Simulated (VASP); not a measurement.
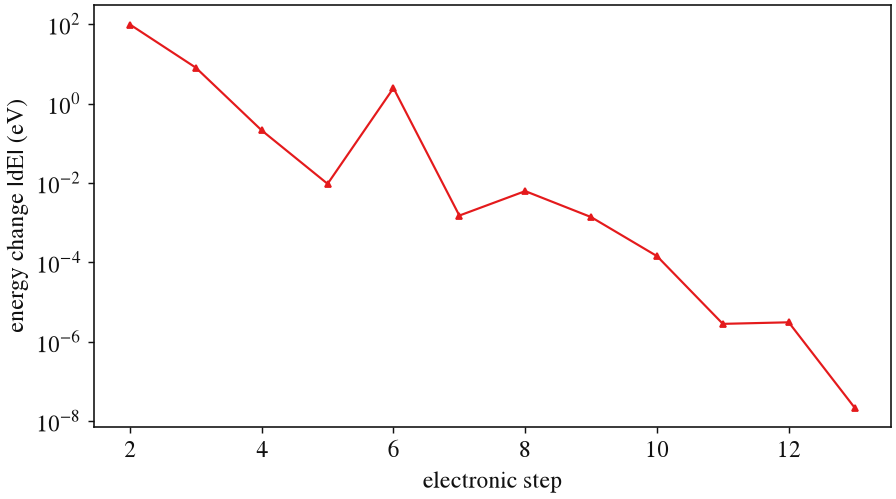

The plot shows the electronic steps of a calculation: energy change |dE|.

System: Mg2Sn (R-3m, 3 atoms in the cell).
Method: DFT, r2SCAN, plane waves, PAW (VASP 6.6.1); cutoff 520 eV, 6×6×6 k-mesh, Fermi–Dirac smearing of 0.02 eV.

How did this run end?

The run converged; it took 13 steps. The energy change falls unevenly and jumps up by a factor of two or more twice on the way down, most sharply at step 6 (by a factor of about 300). The jump at step 6 comes where the charge density, held fixed for the first 5 steps, starts to be updated.

Run time: the r2SCAN single point behind this (3 atoms in its input) needed 96 s on one MPI rank of Intel Xeon Platinum 8488C. Launch command: `mpirun -np 1 vasp_std`. The host was shared with other jobs, which can slow a run.
